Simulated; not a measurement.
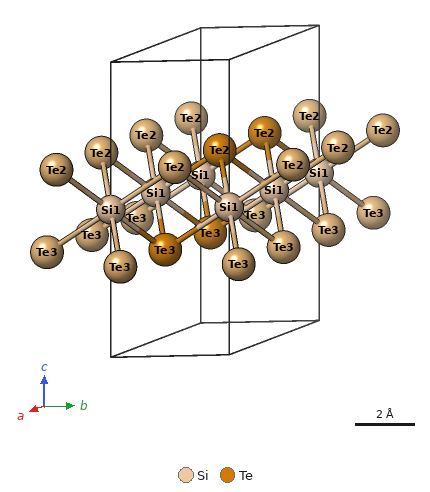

Fig. 1: The structure as given in the input (ball-and-stick view of the 2 × 1 repeat of the cell, with the vacuum cut short, seen slightly off an axis; neighbours outside the cell are drawn fainter; atoms are numbered from 1 in the order of the input).

Single-point calculation of SiTe2

System: SiTe2 (slab, 3 atoms in the cell).
Method: DFT, LDA, all-electron LAPW, no spin polarisation.

Figures and captions count atoms from 1; the log counts them from 0 in places.

What the program printed:
```
LAPW: plane waves up to 6.776 Å⁻¹, error target 1.0e-3 eV per atom; small_component_spin mean_spin; Si in spheres of 1.265 Å, 12 of its electrons in bands, Dirac shells []; Te in spheres of 1.591 Å, 24 of its electrons in bands, Dirac shells [] (how accurate: hamiltonian.pseudopotentials.lapw.basis_error, Limitations)
Engine: dft, aarch64-unknown-linux-gnu
Pseudopotentials: kind: all_electron
Pseudopotential: Si, LAPW, valence charge 12, lapw/all_electron/scalar/gaussian/Si, Koelling and Harmon's equation, gaussian nucleus
Pseudopotential: Te, LAPW, valence charge 24, lapw/all_electron/scalar/gaussian/Te, Koelling and Harmon's equation, gaussian nucleus
Functional definition: SPW92
  exchange = slater_x
  correlation = pw_c
Crystal: 3 atoms, lattice volume = 277.849 Å³
Basis set: ecut = 174.9306286364259 eV, 1475 PW (Γ), exchange–correlation at level 2
Bands: 36, of which v1, the nominal top of the filled ones, is band 30 counted from 1 (29 counted from 0)
Symmetry: 1 space group operations
k-points: 74 of 144 (time reversal used)
Non-local potential: Si, projectors of the file, none
Non-local potential: Te, projectors of the file, none
Initial density: superposition of atomic densities (neutral atoms: chi_scale 0, normalization atom)
Initial wavefunctions: plane waves of lowest kinetic energy (no species holds an atomic orbital)
Functional: x = slater, c = lda
iter 1 solved again at ethr=3.71e-4 eV; its pass at ethr=1.00e-1 eV (dr2=2.23e-1 eV) is discarded
SCF iter   1: F=—  HF=-377327.965301 eV  |F-HF|=—  |Δ(HF+E_count)|=         —  Δρ=8.25e-3  dr2=2.25e-1  ethr=3.71e-4  p=0.000 e·Å  D=1.26e-14 V/Å  ΔV_dip=-0.00 eV  dr2_dipole=6.88e-20  V_vac-E_F(+/−)=5.94/5.94 eV  ⟨swp⟩=3.8  Hψ=18547  notcnv=0
efield: sawtooth ramp at fractional position 0.9500 (placed from the atoms, in the widest stretch of the axis that holds none; the zero of the levels goes with the place), width 0.1000; the density the first Hamiltonian is built on has a dipole p = 0.000 e·Å; the dipole correction subtracts the counter field D = 9.54e-14 V/Å, which shifts the + side's vacuum level by -0.00 eV against the − side's; the planar-averaged density in the ramp window peaks in size at 6.7e-7 e/Å³
preconditioner: auto → LDOS  [metal: Δε(μ)=0.078 eV  Ē_g=8.644 eV  σ=0.050 eV  W_gap=0.35  n_scr=54 (ndim 8)  ℏωp=8.9 eV  f_vac=0.647  D(μ)=1.66/eV (n_scr^D=6)  β→1.0]
SCF iter   2: F=—  HF=-377327.903850 eV  |F-HF|=—  |Δ(HF+E_count)|=   6.15e-2  Δρ=2.32e-3  dr2=5.71e-2  ethr=3.71e-4  p=0.000 e·Å  D=4.49e-7 V/Å  ΔV_dip=-0.00 eV  dr2_dipole=2.09e-11  V_vac-E_F(+/−)=5.47/5.47 eV  ⟨swp⟩=3.2  Hψ=9026  notcnv=0
SCF iter   3: F=—  HF=-377327.892768 eV  |F-HF|=—  |Δ(HF+E_count)|=   1.11e-2  Δρ=1.21e-3  dr2=1.95e-2  ethr=9.51e-5  p=-0.000 e·Å  D=-2.06e-7 V/Å  ΔV_dip=0.00 eV  dr2_dipole=9.28e-13  V_vac-E_F(+/−)=5.71/5.71 eV  ⟨swp⟩=3.0  Hψ=8775  notcnv=0
iter 4 solved again at ethr=1.76e-6 eV; its pass at ethr=3.25e-5 eV (dr2=1.06e-3 eV) is discarded
SCF iter   4: F=—  HF=-377327.886341 eV  |F-HF|=—  |Δ(HF+E_count)|=         —  Δρ=3.14e-4  dr2=1.04e-3  ethr=1.76e-6  p=-0.000 e·Å  D=-6.33e-8 V/Å  ΔV_dip=0.00 eV  dr2_dipole=7.37e-15  V_vac-E_F(+/−)=5.65/5.65 eV  ⟨swp⟩=2.0  Hψ=13573  notcnv=0
the basis was enlarged: its passes take 200.5 KiB over the memory plan, 2 of 2 planned eigensolver slots
SCF iter   5: F=—  HF=-377327.885978 eV  |F-HF|=—  |Δ(HF+E_count)|=   3.63e-4  Δρ=7.31e-5  dr2=4.79e-5  ethr=1.74e-6  p=-0.000 e·Å  D=-1.29e-8 V/Å  ΔV_dip=0.00 eV  dr2_dipole=4.18e-15  V_vac-E_F(+/−)=5.63/5.63 eV  ⟨swp⟩=3.0  Hψ=7957  notcnv=0
SCF iter   6: F=—  HF=-377327.885969 eV  |F-HF|=—  |Δ(HF+E_count)|=   8.50e-6  Δρ=8.97e-6  dr2=4.71e-7  ethr=7.99e-8  p=0.000 e·Å  D=1.75e-9 V/Å  ΔV_dip=-0.00 eV  dr2_dipole=4.44e-15  V_vac-E_F(+/−)=5.63/5.63 eV  ⟨swp⟩=3.0  Hψ=8180  notcnv=0
SCF iter   7: F=-377327.885969 eV  HF=-377327.885969 eV  |F-HF|=1.04e-7  |Δ(HF+E_count)|=   4.40e-7  Δρ=2.86e-6  dr2=2.16e-8  ethr=7.86e-10  p=-0.000 e·Å  D=-9.30e-10 V/Å  ΔV_dip=0.00 eV  dr2_dipole=2.30e-16  V_vac-E_F(+/−)=5.63/5.63 eV  ⟨swp⟩=2.4  Hψ=7835  notcnv=0
SCF 1 converged in 7 iterations: F = -377327.885969 eV  dr2 = 2.16e-8
```

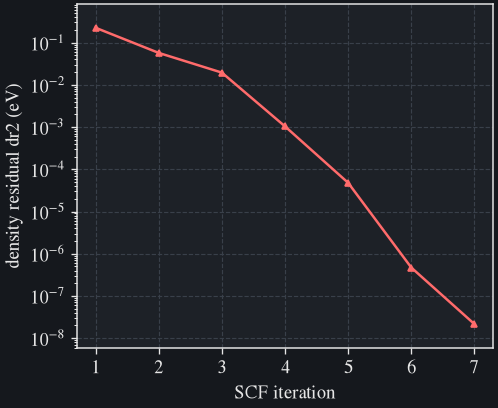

Fig. 2: Convergence of the self-consistent field: density residual dr2 against the SCF iteration. The residual falls at every step.

```
NSCF: frozen V_eff on 65 k-points
efield: sawtooth ramp at fractional position 0.9500 (kept from the solve that this one continues, or follows in the run), width 0.1000; the density the first Hamiltonian is built on has a dipole p = -0.000 e·Å; the dipole correction subtracts the counter field D = -9.30e-10 V/Å, which shifts the + side's vacuum level by +0.00 eV against the − side's; the planar-averaged density in the ramp window peaks in size at 1.1e-7 e/Å³
SCF converged after 7 iterations
Free energy (F): -377327.885969 eV
Harris-Foulkes:  -377327.885969 eV  (|F-HF|=1.04e-7)
Internal energy: -377327.871170 eV  (E = F + TS)
E sigma→0 (E₀):  -377327.878570 eV
Entropy (-TS):   -0.014799 eV (-4.933 meV/atom)
Fermi energy:    -0.953176 eV
Dipole field:    D = -0.000000 V/Å  (p = -0.000000 e·Å, saw-weighted, corrected)
Work function:   Φ+ = 5.6276 eV   Φ− = 5.6276 eV
Levels:          The Fermi level and band energies are counted from a zero that moves with the ramp; work functions are not
--- Per-component energies (eV) ---
  E_band       = -3601.011367
  E_kinetic    = 397951.053579
  E_xc         = -9809.149232
  E_efield     = 0.000000  (sawtooth field / dipole correction)
  E_electrostatic = -765469.775516  (all electrons and nuclei)
  E_smearing   = -0.014799  (= −TS)
  E_closure    = 0.000000  (closes the sum)
  E_atoms      = -377315.186014  (free atoms, spherical and without spin; not in F)
  Σ components = -377327.885969   (vs F -377327.885969, Δ=0.00e0)
  Basis errors (estimates in eV, not in F): energy 4.5e-4 per atom: plane waves 4.1e-4 (2.4e-4 summed), levels above the bands 1.2e-53, relativity 2.0e-9, radial functions 3.5e-5, core shells 7.3e-10; eigenvalues (radial functions only) 1.7e-6; not estimated: angular momenta, meshes, grids; target (lapw.basis_error) 1.0e-3; muffin-tin radii Si 1.265 Å, Te 1.591 Å
--- Forces (eV/Å), atoms counted from 1 ---
  atom   1  Si     0.00000000     0.00000000     0.00000001
  atom   2  Te     0.00000001     0.00000002    -0.65351833
  atom   3  Te    -0.00000001    -0.00000002     0.65351831
  max |Σ_I F_I| component: 7.42e-9 eV/Å
--- Stress (GPa, compression-positive) ---
       -3.484206      -0.000000       0.000000
       -0.000000      -3.484206      -0.000000
        0.000000      -0.000000      -1.212177
  P = ⅓ Tr σ = -2.7269 GPa (-27.269 kbar)
--- Band table (eV; the first three rows and the last of 74) ---
  k-point 0: bands = ["-159.2406", "-159.2406", "-134.9446", "-109.4773", "-109.4773", "-109.4773", "-109.4773", "-109.4126", "-109.4126", "-91.8142", "-91.8142", "-91.8109", "-37.0754", "-37.0754", "-37.0752", "-37.0752", "-37.0215", "-37.0215", "-37.0198", "-37.0198", "-37.0035", "-37.0030", "-13.0792", "-11.5809", "-6.3815", "-1.8786", "-1.6211", "-1.6211", "-1.0956", "-1.0956", "-0.4829", "1.3010", "2.0213", "2.0213", "3.9118", "4.3169"]
  k-point 1: bands = ["-159.2406", "-159.2406", "-134.9446", "-109.4773", "-109.4773", "-109.4773", "-109.4773", "-109.4126", "-109.4126", "-91.8142", "-91.8142", "-91.8109", "-37.0754", "-37.0752", "-37.0752", "-37.0750", "-37.0216", "-37.0216", "-37.0199", "-37.0198", "-37.0034", "-37.0029", "-13.0144", "-11.5419", "-6.4097", "-2.3597", "-1.9005", "-1.8568", "-1.4756", "-0.9504", "0.0772", "1.6444", "2.0100", "2.1199", "4.0364", "4.3245"]
  k-point 2: bands = ["-159.2406", "-159.2406", "-134.9446", "-109.4773", "-109.4773", "-109.4773", "-109.4773", "-109.4126", "-109.4126", "-91.8142", "-91.8142", "-91.8109", "-37.0754", "-37.0751", "-37.0746", "-37.0744", "-37.0218", "-37.0217", "-37.0201", "-37.0197", "-37.0030", "-37.0026", "-12.8234", "-11.4335", "-6.5404", "-3.3426", "-2.3488", "-2.2491", "-1.7487", "-0.8778", "0.3293", "1.7341", "2.4104", "2.8205", "4.2329", "4.3987"]
  k-point 73: bands = ["-159.2406", "-159.2406", "-134.9446", "-109.4774", "-109.4774", "-109.4773", "-109.4773", "-109.4126", "-109.4126", "-91.8142", "-91.8142", "-91.8109", "-37.0754", "-37.0750", "-37.0723", "-37.0720", "-37.0226", "-37.0222", "-37.0211", "-37.0197", "-37.0017", "-37.0014", "-11.4403", "-11.2172", "-8.0577", "-5.1543", "-3.3391", "-3.1034", "-1.6463", "-1.2671", "-1.2658", "2.0893", "3.2885", "3.4956", "3.5280", "6.5800"]
```

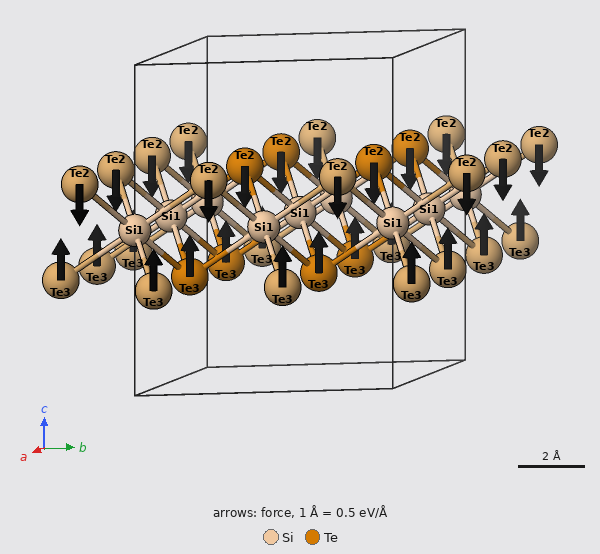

Fig. 3: Forces on the atoms as black arrows (ball-and-stick view of the 2 × 2 repeat of the cell, with the vacuum cut short, seen slightly off an axis; neighbours outside the cell are drawn fainter; atoms are numbered from 1 in the order of the input). The largest act on Te2, Te3 (0.65 eV/Å). The geometry is not a stationary point of this energy.

This output came from the following input.

The input:
```yaml
crystal:
  lattice:
    - [4.0856433944, 0.0, 0.0]
    - [-2.0428216972, 3.5382709704, 0.0]
    - [0.0, 0.0, 19.2202]
  atoms:
    - { symbol: Si, position: [0.0, 0.0, 0.5] }
    - { symbol: Te, position: [0.3333333333, 0.6666666667, 0.5837718231] }
    - { symbol: Te, position: [0.6666666667, 0.3333333333, 0.4162281769] }
  symmetry: { detect: false }
kpoints:
  mp_grid: { grid: [12, 12, 1] }
  band_path:
    path:
      - [0.0, 0.0, 0.0]
      - [0.5, 0.0, 0.0]
      - [0.3333333333, 0.3333333333, 0.0]
      - [0.0, 0.0, 0.0]
      - [0.0, 0.0, 0.5]
      - [0.5, 0.0, 0.5]
      - [0.3333333333, 0.3333333333, 0.5]
      - [0.0, 0.0, 0.5]
      - [0.5, 0.0, 0.5]
    npoints: 8
scf:
  occupations: { method: fermi_dirac, width: 0.05 }
hamiltonian:
  xc: lda
  pseudopotentials: { kind: all_electron, lapw: { basis_error: 0.001 } }
output:
  forces: true
  stress: true
  eigenvalues: true
efield:
  axis: 3
  amplitude: 0
  dipole_correction: true
```

Run as:
```bash
dft run input.yaml --threads 2 --pin off --max-ram 4096MiB --backend cpu --events-out ev --progress --plain --runs-dir out
```

Results in brief:

- outcome: converged
- electrons in bands (core shells apart): 60
- free energy: −377327.8860 eV
- Fermi energy: −0.953 eV
- largest force (length of the vector): 0.654 eV/Å
- hardware: 2 threads of Arm Neoverse V2, 24 GiB of memory available, shared host
- wall time: 73 s (CPU time 2.4 min)
- peak memory: 0.7 GiB

Notes:

Settings chosen away from the usual ones: crystal.symmetry = {"detect": false}.
